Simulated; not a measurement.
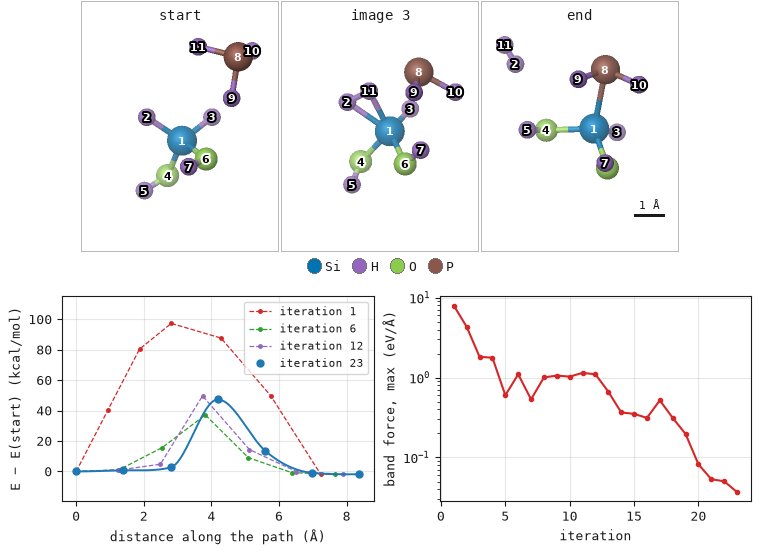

A search for the minimum-energy path of SiPH7O2, made up at the start of SiH$_{4}$O$_{2}$ and PH₃ by the nudged elastic band. Images are numbered from 0 (start) to 6 (end). The plot follows the band through its iterations. The picture is a ball-and-stick view, seen from a free direction.

All numbers below come from RKS PBE-D4/cc-pVDZ. Run with 5 movable images; climbing image; force threshold 0.05 eV/Å; iteration limit 60; starting path through a guess of the saddle point.

> Judge this run.

The result is final at these settings. The band converged in 23 iterations. The largest component of the band force went from 8 to 0.037 eV/Å. The climbing image converged on the top of the path. Its vibrational analysis gives one imaginary mode (928i cm⁻¹), as a transition state must have. The first iteration put the highest image at 97.3 kcal/mol. The energy climbs by 47.3 kcal/mol to image 3 and then falls by 49.2 kcal/mol, so the end point sits at −1.9 kcal/mol.

Limits of the set-up: the start holds two separate molecules, 2.5 Å apart at their closest, whose relative position is a soft coordinate.

The run took 3.2 min on 2 threads of Arm Neoverse V2, on a shared host, peak memory 0.14 GiB.
